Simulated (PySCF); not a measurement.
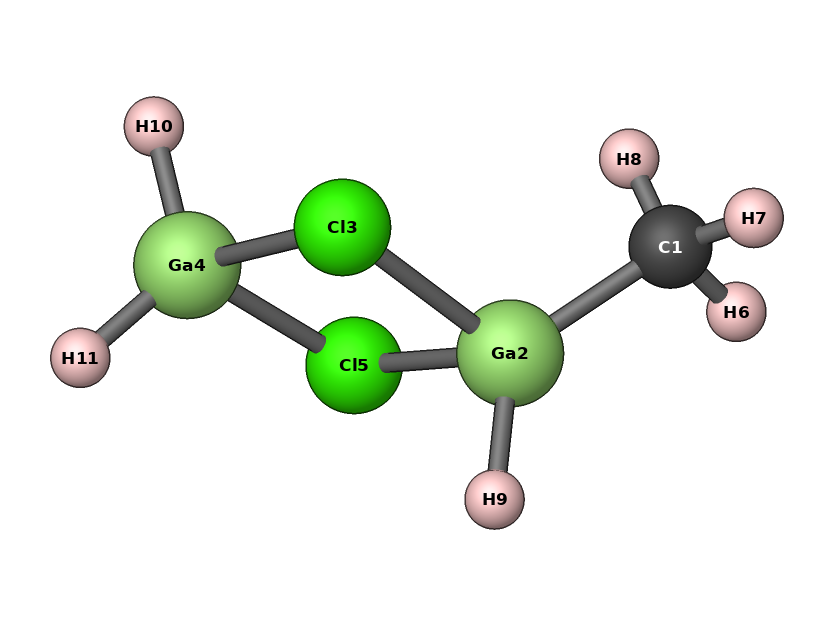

The questions are on isotropic NMR shieldings of the Cl atoms. Geometry: a frame of a GFN2-xTB molecular-dynamics simulation, not a minimum. Method: GIAO PBE0/pcSseg-1 NMR shielding, non-relativistic, gas phase (PySCF 2.14.0).

Give the isotropic NMR shieldings of the Cl atoms atom by atom.

```
atom  σ (ppm)
 Cl3    919.7
 Cl5    924.6
```

Time and hardware: the PBE0/pcSseg-1 NMR shielding run behind this (11 atoms in its input) took 57 s of wall time on one thread (processor not recorded).
